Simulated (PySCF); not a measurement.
**C₅H₅, charge +1, SMILES `C1=C[CH+]C=C1`: what the electrons do**

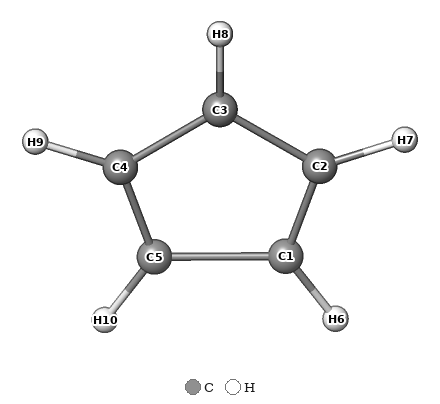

The molecule, with its atoms numbered as below. No frequency check shows the geometry to be a minimum.

Cartesian coordinates (Å):

```
C1      -0.7776    0.9374    0.0000
C2      -1.1795   -0.3500    0.0000
C3       0.0004   -1.1715    0.0000
C4       1.1796   -0.3493    0.0000
C5       0.7770    0.9379    0.0000
H6      -1.3665    1.8392    0.0000
H7      -2.1865   -0.7264    0.0000
H8       0.0008   -2.2546    0.0000
H9       2.1869   -0.7251    0.0000
H10      1.3653    1.8400    0.0000
```

Part 1: Bonding charge

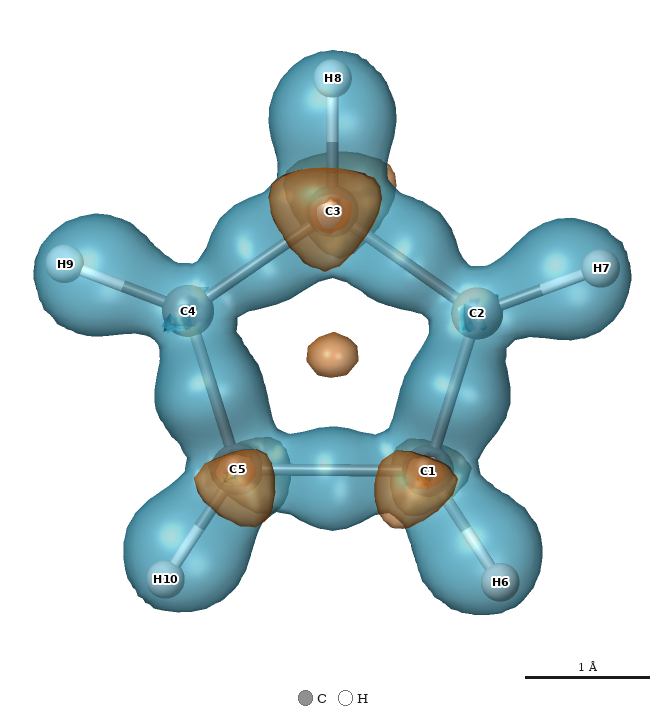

Deformation density (molecule less spherical, spin-averaged free atoms at the same positions), surfaces at ±0.15 e/Å³; light blue: gain, orange: loss.

PySCF calculation, CAM-B3LYP/aug-cc-pVDZ, gas phase; geometry: GFN2-xTB.

Question: Describe the bonding that the map shows.

Answer: C3–H8: +0.85 e/Å³ at the bond critical point (bond length 1.08 Å). C5–H10 and C1–H6: +0.83 e/Å³ at the bond critical point (bond length 1.08 Å). C2–H7 and C4–H9: +0.79 e/Å³ at the bond critical point (bond length 1.07 Å). C4–C5 and C1–C2: +0.69 e/Å³ at the bond critical point (bond length 1.35 Å). C3–C4 and C2–C3: +0.57 e/Å³ at the bond critical point (bond length 1.44 Å). C1–C5: +0.48 e/Å³ at the bond critical point (bond length 1.55 Å). In all, 2.4 electrons gather in the regions of gain relative to the promolecule of neutral atoms (the regions of loss give up this much and the cation's charge besides).

Question: Where do the Hirshfeld charges lie?

Answer: The highest Hirshfeld charge is on C3 (+0.21 e), the lowest on C2 and C4 (−0.02 e).

Part 2: Bond critical points

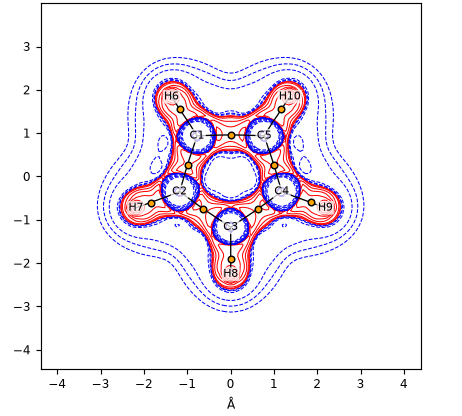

Negative Laplacian of the density (−∇²ρ) in the molecular plane (solid red lines positive, dashed blue lines negative, contours at ±0.02 to ±8 a.u.), with bond paths and bond critical points (dots).

Question: Sort the bonds in the plane by the sign of ∇²ρ at their critical points.

Answer: Concentrated (∇²ρ < 0): C4–C5 and C1–C2 (−0.86 a.u.); C3–H8 (−1.26 a.u.); C5–H10 and C1–H6 (−1.23 a.u.); C3–C4 and C2–C3 (−0.71 a.u.); C2–H7 and C4–H9 (−1.17 a.u.); C1–C5 (−0.54 a.u.). At none is it depleted.

Question: Where along C3–H8 does the critical point lie?

Answer: 0.74 Å from C3 and 0.34 Å from H8.

Part 3: Electrostatic potential

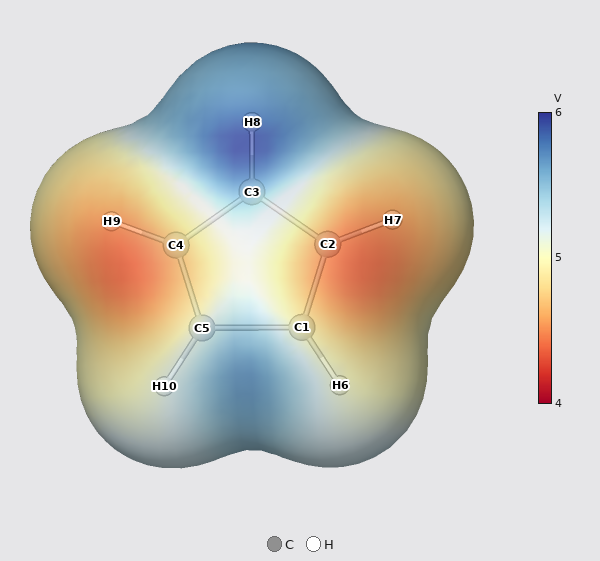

Electrostatic potential on the surface of electron density 0.001 a.u.

Question: Where are the extremes of the potential on the surface?

Answer: Highest: 5.96 V, off the molecular plane, over C3 (1.8 Å), and at like points elsewhere. Lowest: 4.39 V, off the molecular plane, over C2 (2.0 Å), and at like points elsewhere. The surface is sampled at points, so like sites can differ by a few per cent and only the strongest of them is named.

Question: What volume does the surface enclose?

Answer: About 92 Å³.

Part 4: In an electric field

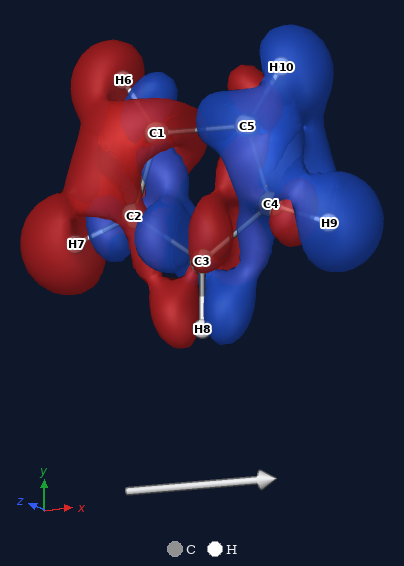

Change of the electron density in a uniform field of 0.21 V/Å along +x (arrow), surfaces at ±0.0015 e/Å³ (red: gain, blue: loss).

Computed with PySCF, PBE0/def2-SVPD, geometry: GFN2-xTB.

Question: How large is the response?

Answer: The induced dipole is 0.54 D (along the field); α along this axis, from the fields in both directions, is 53 bohr³ (7.9 Å³).

Question: Which atoms gain and lose the most charge?

Answer: Electrons gather most on C1 (Hirshfeld charge changes by −0.009 e) and leave C5 most (+0.009 e); 0.050 electrons are displaced in all.

Part 5: Magnetic shielding

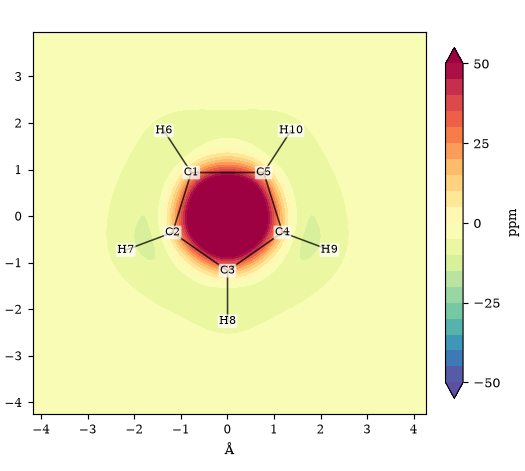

Isotropic NICS 1.0 Å above the plane of the 5-membered ring C1/C2/C3/C4/C5; GIAO shieldings; atoms are projected onto the map; negative values mean shielding.

PySCF calculation, B3LYP/6-31+G*, gas phase; geometry: GFN2-xTB. This is a single-reference result, which may miss multireference character in this system.

Question: Classify the ring and give its NICS values.

Answer: It is strongly paratropic (antiaromatic): NICS(0) = +139.5, NICS(1) = +109.5, NICS(1)zz = +333.5 ppm.

Question: What absolute proton shieldings does the same calculation give?

Answer: From 27.9 ppm (H8) to 33.0 ppm (H7 and H9).

Run times: 3 timed runs behind this (inputs of 10 atoms) took 27 to 55 s of wall time each, on one thread of Arm Neoverse N1. The hosts were shared, so the times are rough.
